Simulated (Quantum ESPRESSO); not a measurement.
# AlFe with spin–orbit coupling along several axes

Aim: the energy of AlFe with its moments along several crystal axes.

Method: PBE; plane waves with PseudoDojo 0.4.1 SR PBE standard potentials, then spin–orbit coupling on the fully relativistic files of the same set, in Quantum ESPRESSO 7.5.

### Step 1. The structure

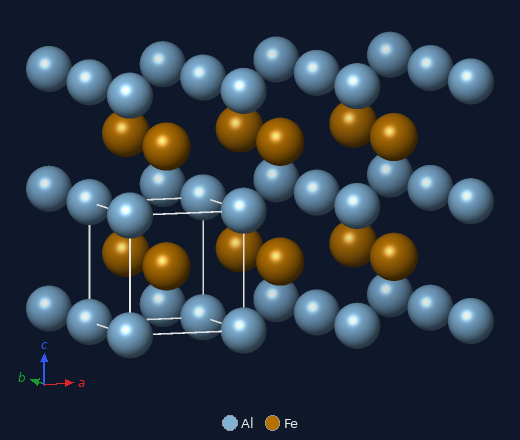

The starting structure, seen slightly off an axis (aluminium light blue, iron orange). 3×2×2 cells are drawn. Some periodic images of atoms are drawn too.

Structure file:

```cif
data_structure
_symmetry_space_group_name_H-M 'P 1'
_symmetry_Int_Tables_number 1
_cell_length_a 2.9100
_cell_length_b 2.9100
_cell_length_c 2.9100
_cell_angle_alpha 90.000
_cell_angle_beta 90.000
_cell_angle_gamma 90.000
_cell_volume 24.64
loop_
_atom_site_label
_atom_site_type_symbol
_atom_site_fract_x
_atom_site_fract_y
_atom_site_fract_z
_atom_site_occupancy
Al1 Al 0.00000 0.00000 0.00000 1
Fe2 Fe 0.50000 0.50000 0.50000 1
```

The cell comes from the Crystallography Open Database.

The settings of this session are cheaper than careful work needs (see the inputs), so it shows what such settings give, not the properties of the crystal.

### Step 2. Collinear run on scalar-relativistic files

pw.in reads:

```
&CONTROL
  calculation = 'scf'
  prefix = 'pwscf'
  outdir = './tmp'
  pseudo_dir = './pseudo'
  disk_io = 'low'
/
&SYSTEM
  ibrav = 0
  celldm(1) = 8
  nat = 2
  ntyp = 2
  ecutwfc = 76
  nbnd = 17
  occupations = 'smearing'
  smearing = 'fd'
  degauss = 0.00734986
  nspin = 2
  starting_magnetization(1) = 0
  starting_magnetization(2) = 0.175
/
&ELECTRONS
  conv_thr = 4d-11
  electron_maxstep = 150
  mixing_beta = 0.3
/
ATOMIC_SPECIES
Al     26.9815 Al.upf
Fe     55.8450 Fe.upf
CELL_PARAMETERS alat
   0.6873878778326    0.0000000000000    0.0000000000000
   0.0000000000000    0.6873878778326    0.0000000000000
   0.0000000000000    0.0000000000000    0.6873878778326
ATOMIC_POSITIONS crystal
Al      0.0000000000    0.0000000000    0.0000000000
Fe      0.5000000000    0.5000000000    0.5000000000
K_POINTS automatic
10 10 10 0 0 0
```

On the command line:

```console
OMP_NUM_THREADS=1 mpirun -n 4 pw.x -nk 4 -in pw.in > pw.out
```

The program printed:

```text
Program PWSCF v.7.5 starts

     Message from routine setup:
     using ibrav=0 with symmetry is DISCOURAGED, use correct ibrav instead

     K-points division:     npool     =       4
     Subspace diagonalization in iterative solution of the eigenvalue problem:

     G-vector sticks info
     --------------------
     sticks:   dense  smooth     PW     G-vecs:    dense   smooth      PW
     Sum         733     733    225                14795    14795    2553

     Using Slab Decomposition

     bravais-lattice index     =            0
     lattice parameter (alat)  =       8.0000  a.u.
     unit-cell volume          =     166.2936 (a.u.)^3
     number of atoms/cell      =            2
     number of atomic types    =            2
     number of electrons       =        19.00
     number of Kohn-Sham states=           17
     kinetic-energy cutoff     =      76.0000  Ry
     charge density cutoff     =     304.0000  Ry
     scf convergence threshold =      4.0E-11
     mixing beta               =       0.3000
     number of iterations used =            8  plain     mixing
     Exchange-correlation= PBE
                           (   1   4   3   4   0   0   0)

     celldm(1)=   8.000000  celldm(2)=   0.000000  celldm(3)=   0.000000
     celldm(4)=   0.000000  celldm(5)=   0.000000  celldm(6)=   0.000000

     crystal axes: (cart. coord. in units of alat)
               a(1) = (   0.687388   0.000000   0.000000 )
               a(2) = (   0.000000   0.687388   0.000000 )
               a(3) = (   0.000000   0.000000   0.687388 )

     reciprocal axes: (cart. coord. in units 2 pi/alat)
               b(1) = (  1.454783  0.000000  0.000000 )
               b(2) = (  0.000000  1.454783  0.000000 )
               b(3) = (  0.000000  0.000000  1.454783 )

     PseudoPot. # 1 for Al read from file:
     Al.upf
     Pseudo is Norm-conserving + core correction, Zval =  3.0
     Generated using ONCVPSP code by D. R. Hamann
     Using radial grid of 1876 points,  6 beta functions with:
                l(1) =   0
                l(2) =   0
                l(3) =   1
                l(4) =   1
                l(5) =   2
                l(6) =   2

     PseudoPot. # 2 for Fe read from file:
     Fe.upf
     Pseudo is Norm-conserving + core correction, Zval = 16.0
     Generated using ONCVPSP code by D. R. Hamann
     Using radial grid of 1426 points,  6 beta functions with:
                l(1) =   0
                l(2) =   0
                l(3) =   1
                l(4) =   1
                l(5) =   2
                l(6) =   2

     atomic species   valence    mass     pseudopotential
     Al                3.00    26.98150     Al( 1.00)
     Fe               16.00    55.84500     Fe( 1.00)

     Starting magnetic structure
     atomic species   magnetization
     Al              0.000
     Fe              0.175

     48 Sym. Ops., with inversion, found

   Cartesian axes

     site n.     atom                  positions (alat units)
         1        Al     tau(   1) = (   0.0000000   0.0000000   0.0000000  )
         2        Fe     tau(   2) = (   0.3436939   0.3436939   0.3436939  )

     number of k points=    56  Fermi-Dirac smearing, width (Ry)=  0.0073
                       cart. coord. in units 2pi/alat
        k(    1) = (   0.0000000   0.0000000   0.0000000), wk =   0.0010000
        k(    2) = (   0.0000000   0.0000000   0.1454783), wk =   0.0060000
        k(    3) = (   0.0000000   0.0000000   0.2909565), wk =   0.0060000
        k(    4) = (   0.0000000   0.0000000   0.4364348), wk =   0.0060000
        k(    5) = (   0.0000000   0.0000000   0.5819131), wk =   0.0060000
        [... 51 further k-points ...]

     Dense  grid:    14795 G-vectors     FFT dimensions: (  32,  32,  32)

     Generating pointlists ...
     new r_m :   0.2456 (alat units)  1.9645 (a.u.) for type    1
     new r_m :   0.2456 (alat units)  1.9645 (a.u.) for type    2

     Initial potential from superposition of free atoms

     starting charge      18.9972, renormalised to      19.0000
     Starting wfcs are   14 randomized atomic wfcs +    3 random wfcs

     Self-consistent Calculation

     iteration #  1     ecut=    76.00 Ry     beta= 0.30
     Davidson diagonalization with overlap
     ethr =  1.00E-02,  avg # of iterations =  4.5

     Threshold (ethr) on eigenvalues was too large:
     Diagonalizing with lowered threshold

     Davidson diagonalization with overlap
     ethr =  4.15E-04,  avg # of iterations =  1.7

     total energy              =    -255.32722311 Ry
     estimated scf accuracy    <       0.07812670 Ry

     total magnetization       =     1.82 Bohr mag/cell
     absolute magnetization    =     2.04 Bohr mag/cell

     iteration #  2     ecut=    76.00 Ry     beta= 0.30
     Davidson diagonalization with overlap
     ethr =  4.11E-04,  avg # of iterations =  1.2

     total energy              =    -255.33511943 Ry
     estimated scf accuracy    <       0.03972953 Ry

     total magnetization       =     1.81 Bohr mag/cell
     absolute magnetization    =     2.04 Bohr mag/cell

     iteration #  3     ecut=    76.00 Ry     beta= 0.30
     Davidson diagonalization with overlap
     ethr =  2.09E-04,  avg # of iterations =  1.1

     total energy              =    -255.34123734 Ry
     estimated scf accuracy    <       0.01644729 Ry

     total magnetization       =     1.73 Bohr mag/cell
     absolute magnetization    =     1.99 Bohr mag/cell

     [... further iterations left out ...]

     iteration # 14     ecut=    76.00 Ry     beta= 0.30
     Davidson diagonalization with overlap
     ethr =  1.44E-09,  avg # of iterations =  2.0

     total energy              =    -255.35026402 Ry
     estimated scf accuracy    <          5.3E-09 Ry

     total magnetization       =     0.80 Bohr mag/cell
     absolute magnetization    =     0.95 Bohr mag/cell

     iteration # 15     ecut=    76.00 Ry     beta= 0.30
     Davidson diagonalization with overlap
     ethr =  2.81E-11,  avg # of iterations =  2.6

     total energy              =    -255.35026402 Ry
     estimated scf accuracy    <          1.7E-10 Ry

     total magnetization       =     0.80 Bohr mag/cell
     absolute magnetization    =     0.95 Bohr mag/cell

     iteration # 16     ecut=    76.00 Ry     beta= 0.30
     Davidson diagonalization with overlap
     ethr =  8.70E-13,  avg # of iterations =  2.7

     total energy              =    -255.35026402 Ry
     estimated scf accuracy    <          7.9E-11 Ry

     total magnetization       =     0.80 Bohr mag/cell
     absolute magnetization    =     0.95 Bohr mag/cell

     iteration # 17     ecut=    76.00 Ry     beta= 0.30
     Davidson diagonalization with overlap
     ethr =  4.15E-13,  avg # of iterations =  2.1

     Magnetic moment per site  (integrated on atomic sphere of radius R)
     atom   1 (R=0.246)  charge=  1.3152  magn= -0.0396
     atom   2 (R=0.246)  charge= 14.6156  magn=  0.8549

     End of self-consistent calculation

     Number of k-points >= 100: set verbosity='high' to print the bands.

     the Fermi energy is    13.5848 ev

!    total energy              =    -255.35026402 Ry
     estimated scf accuracy    <          4.7E-12 Ry
     smearing contrib. (-TS)   =      -0.00541259 Ry
     internal energy E=F+TS    =    -255.34485143 Ry

     The total energy is F=E-TS. E is the sum of the following terms:
     one-electron contribution =    -152.59850237 Ry
     hartree contribution      =      85.76880647 Ry
     xc contribution           =     -37.78699463 Ry
     ewald contribution        =    -150.72816090 Ry

     total magnetization       =     0.80 Bohr mag/cell
     absolute magnetization    =     0.95 Bohr mag/cell

     convergence has been achieved in  17 iterations

=------------------------------------------------------------------------------=
   JOB DONE.
=------------------------------------------------------------------------------=
```

The job ended after 14 s (4 MPI ranks of Arm Neoverse V1, shared host; peak memory 0.27 GiB).

Spin moment in the atom's sphere by atom:

```
atom  spin moment in the atom's sphere (μB)
 Al1                                 -0.040
 Fe2                                  0.855
```

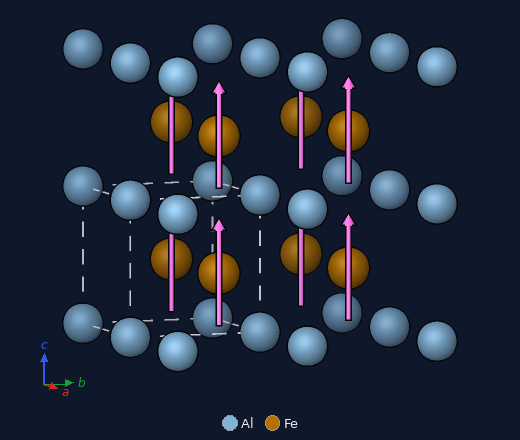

Spin moment in the atom's sphere as arrows, the longest 0.855 μB. Up and down stand for the sign. Arrows give size and sign along the axis of quantisation, drawn up and down the page. 2×2×2 cells are drawn. Some periodic images of atoms are drawn too.

Read from the output:

```
smearing term TS       : 0.07364 eV
magnetization          : 0.795 μB
absolute magnetization : 0.946 μB
final state            : ferromagnetic
```

### Step 3. One pass along [001] on 13×13×13

Each pass runs in a folder of its own that holds a copy of a collinear save from that input. The collinear spin density is turned to the axis, and its potential is diagonalised once with spin–orbit coupling on fully relativistic PseudoDojo files; the sums over occupied states, with the smearing term, are then compared.

pass.in reads:

```
&CONTROL
  calculation = 'nscf'
  prefix = 'pwscf'
  outdir = './tmp'
  pseudo_dir = './pseudo_fr'
  disk_io = 'low'
/
&SYSTEM
  ibrav = 0
  celldm(1) = 8
  nat = 2
  ntyp = 2
  ecutwfc = 76
  nbnd = 32
  occupations = 'smearing'
  smearing = 'fd'
  degauss = 0.00734986
  noncolin = .true.
  lspinorb = .true.
  lforcet = .true.
  starting_magnetization(1) = 0
  angle1(1) = 0
  angle2(1) = 0
  starting_magnetization(2) = 0.175
  angle1(2) = 0
  angle2(2) = 0
/
&ELECTRONS
  conv_thr = 4d-11
  electron_maxstep = 150
  mixing_beta = 0.3
  startingpot = 'file'
  startingwfc = 'random'
  diago_thr_init = 1d-09
  diago_full_acc = .true.
/
ATOMIC_SPECIES
Al     26.9815 Al.upf
Fe     55.8450 Fe.upf
CELL_PARAMETERS alat
   0.6873878778326    0.0000000000000    0.0000000000000
   0.0000000000000    0.6873878778326    0.0000000000000
   0.0000000000000    0.0000000000000    0.6873878778326
ATOMIC_POSITIONS crystal
Al      0.0000000000    0.0000000000    0.0000000000
Fe      0.5000000000    0.5000000000    0.5000000000
K_POINTS automatic
13 13 13 0 0 0
```

On the command line:

```console
OMP_NUM_THREADS=1 mpirun -n 4 pw.x -nk 4 -in pass.in > pass.out
```

The program printed:

```text
[banner, memory and clock lines left out]
Program PWSCF v.7.5 starts

     Fixed quantization axis for GGA:     0.000000    0.000000    1.000000
     Message from routine setup:
     using ibrav=0 with symmetry is DISCOURAGED, use correct ibrav instead

     bravais-lattice index     =            0
     lattice parameter (alat)  =       8.0000  a.u.
     unit-cell volume          =     166.2936 (a.u.)^3
     number of atoms/cell      =            2
     number of atomic types    =            2
     number of electrons       =        19.00
     number of Kohn-Sham states=           32
     kinetic-energy cutoff     =      76.0000  Ry
     charge density cutoff     =     304.0000  Ry
     Exchange-correlation= PBE
                           (   1   4   3   4   0   0   0)
     Noncollinear calculation with spin-orbit

     [... lines left out ...]
     PseudoPot. # 1 for Al read from file:
     Al.upf
     Pseudo is Norm-conserving + core correction, Zval =  3.0

     PseudoPot. # 2 for Fe read from file:
     Fe.upf
     Pseudo is Norm-conserving + core correction, Zval = 16.0

     atomic species   valence    mass     pseudopotential
     Al                3.00    26.98150     Al( 1.00)
     Fe               16.00    55.84500     Fe( 1.00)

     16 Sym. Ops., with inversion, found

   Cartesian axes

     site n.     atom                  positions (alat units)
         1        Al     tau(   1) = (   0.0000000   0.0000000   0.0000000  )
         2        Fe     tau(   2) = (   0.3436939   0.3436939   0.3436939  )

     number of k points=   196  Fermi-Dirac smearing, width (Ry)=  0.0073

     Number of k-points >= 100: set verbosity='high' to print them.

     Dense  grid:    14795 G-vectors     FFT dimensions: (  32,  32,  32)

     Generating pointlists ...
     new r_m :   0.2456 (alat units)  1.9645 (a.u.) for type    1
     new r_m :   0.2456 (alat units)  1.9645 (a.u.) for type    2
     Message from routine read_rhog:
     some spin components not found

 -----------
Spin angles Theta, Phi (degree) =   0.0000  0.0000
 -----------

     The potential is recalculated from file :
     [... lines left out ...]
     Starting wfcs are random

     Band Structure Calculation
     Davidson diagonalization with overlap

     ethr =  1.00E-09,  avg # of iterations = 39.2

     End of band structure calculation

     Number of k-points >= 100: set verbosity='high' to print the bands.

     the Fermi energy is    13.6033 ev
     (compare with:    13.5848 eV, computed in scf)
```

Wall time 69 s (4 MPI ranks); peak memory 0.58 GiB.

### Step 4. One pass along [111] on 13×13×13

Edit pass.in of step 3 so:

```diff
@@ -21,7 +21,7 @@
   starting_magnetization(1) = 0
-  angle1(1) = 0
-  angle2(1) = 0
+  angle1(1) = 54.7356
+  angle2(1) = 45
   starting_magnetization(2) = 0.175
-  angle1(2) = 0
-  angle2(2) = 0
+  angle1(2) = 54.7356
+  angle2(2) = 45
 /
```

The program printed:

```text
     [... lines left out ...]
Program PWSCF v.7.5 starts
     [... lines left out ...]
     number of atoms/cell      =            2
     [... lines left out ...]
     number of electrons       =        19.00
     number of Kohn-Sham states=           32
     kinetic-energy cutoff     =      76.0000  Ry
     charge density cutoff     =     304.0000  Ry
     [... lines left out ...]
     Noncollinear calculation with spin-orbit
     [... lines left out ...]
     12 Sym. Ops., with inversion, found
     [... lines left out ...]
     number of k points=   231  Fermi-Dirac smearing, width (Ry)=  0.0073
     [... lines left out ...]
Spin angles Theta, Phi (degree) =  54.7356 45.0000
     [... lines left out ...]
     the Fermi energy is    13.6033 ev
     (compare with:    13.5848 eV, computed in scf)
```

Wall time 83 s (4 MPI ranks); peak memory 0.64 GiB.

### Step 5. One pass along [110] on 13×13×13

Edit pass.in of step 4 so:

```diff
@@ -21,6 +21,6 @@
   starting_magnetization(1) = 0
-  angle1(1) = 54.7356
+  angle1(1) = 90
   angle2(1) = 45
   starting_magnetization(2) = 0.175
-  angle1(2) = 54.7356
+  angle1(2) = 90
   angle2(2) = 45
```

The program printed:

```text
     [... lines left out ...]
Program PWSCF v.7.5 starts
     [... lines left out ...]
     number of atoms/cell      =            2
     [... lines left out ...]
     number of electrons       =        19.00
     number of Kohn-Sham states=           32
     kinetic-energy cutoff     =      76.0000  Ry
     charge density cutoff     =     304.0000  Ry
     [... lines left out ...]
     Noncollinear calculation with spin-orbit
     [... lines left out ...]
      8 Sym. Ops., with inversion, found
     [... lines left out ...]
     number of k points=   343  Fermi-Dirac smearing, width (Ry)=  0.0073
     [... lines left out ...]
Spin angles Theta, Phi (degree) =  90.0000 45.0000
     [... lines left out ...]
     the Fermi energy is    13.6033 ev
     (compare with:    13.5848 eV, computed in scf)
```

Elapsed: 2 min, on 4 MPI ranks; peak memory 0.84 GiB; 8.1 min of CPU time.

### Step 6. The smearing term

The sum of energies times occupations is what pw.x prints as eband (for fewer than 100 k points). With Fermi–Dirac smearing the quantity to compare holds −TS as well, computed here from the energies and weights in the run's XML file (meV a cell, from the first axis, mesh 13×13×13):

```csv
axis,plain sum,−TS,free energy
[001],0.0000,0.0000,0.0000
[111],-0.0001,0.0001,0.0000
[110],-0.0001,0.0001,0.0000
```

### Step 7. Shares of the atoms

projwfc.x runs in the folder of each pass; ef_0 is the Fermi energy of the pass along the first axis on this mesh. The input for the second axis:

projwfc.in reads:

```
&PROJWFC
  prefix = 'pwscf'
  outdir = './tmp'
  lsym = .false.
  filproj = 'proj'
  lforcet = .true.
  ef_0 = 13.60327774
  ngauss = -99
  degauss = 0.00734986
  DeltaE = 0.05
/
```

On the command line:

```console
OMP_NUM_THREADS=1 mpirun -n 4 projwfc.x -nk 4 -in projwfc.in > projwfc.out
```

It took 3.1 s on 4 MPI ranks; peak memory 0.22 GiB.

The plain sum projected on atomic orbitals, with energies counted from the first axis' chemical potential (meV, from the first axis):

| atom | [111] | [110] |
| --- | --- | --- |
| Al1 | 0.000 | 0.000 |
| Fe2 | 0.000 | 0.000 |

(Continued in part 2 of 2.)

[Logs and program files are shortened in this print: banners, set-up blocks, solver, clock and traceback lines can be left out without a mark of their own.]

[Logs are printed without paths, hosts, clocks, repeated set-up lines and the standing remarks that a program may print on its own settings, such as how far it seeks lower states.]

[Hosts, paths, dates, database ids (printed as entryN), source tags and the programs' standing remarks are cut or masked in the printed files.]

[Where a cell is said to come from a database of computed structures, the database is the Materials Project.]
